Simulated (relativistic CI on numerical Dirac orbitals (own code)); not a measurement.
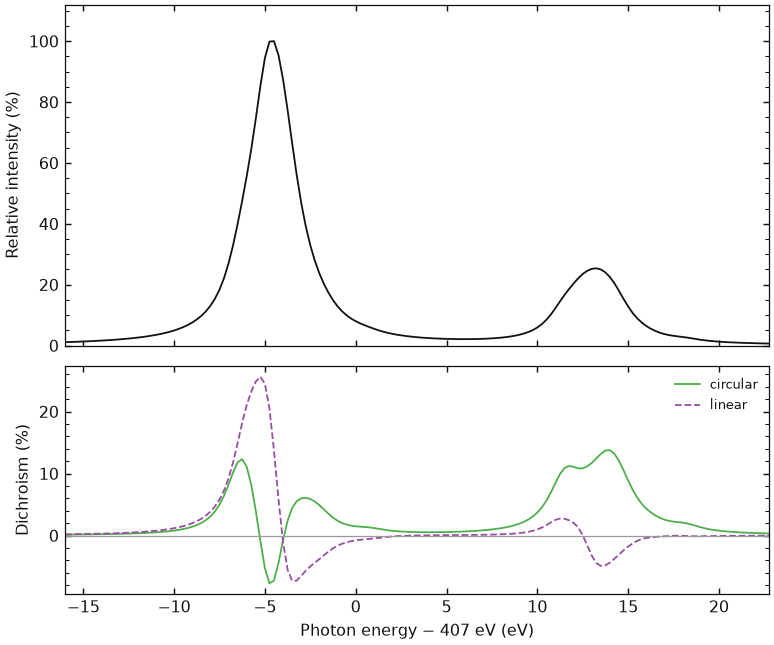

M₂,₃ X-ray absorption of Mo⁴⁺ (molybdenum, Z = 42), [Kr] 4d², in a field of Oh symmetry with 10Dq = 7,250 cm⁻¹. Multiplet model: relativistic Dirac–Coulomb–Breit theory, one configuration a step, Slater integrals scaled by 0.8, 80 K, Voigt broadening (Lorentzian 2 eV, Gaussian 0.4 eV full widths), computed with a radial Dirac CI code. Dichroism is for the ground state at zero temperature, magnetised by an exchange field of 10 meV on Sz (linear: z less the mean of x and y).

**Describe the spectrum.**

The main maxima lie at 402.4 eV (100) and 420.2 eV (25), heights in % of the largest; the centroid is at 406.5 eV. The lower edge holds 0.77 of the intensity (branching ratio, edges parted at 413 eV), and the core spin-orbit splitting of the orbitals is 17.9 eV. The ground state has S = 1.00. The circular dichroism (Δm = −1 less Δm = +1) is largest at 421.0 eV, 14 % of the isotropic maximum; its integrals over the lower and upper edge are 0.023 and 0.047 of the sum over the three polarisations. The magnetised ground state has ⟨Lz⟩ = 1.22 and ⟨Sz⟩ = −0.65.

Caveat: free-ion energies, so absolute edge positions are off by a few eV from solids.
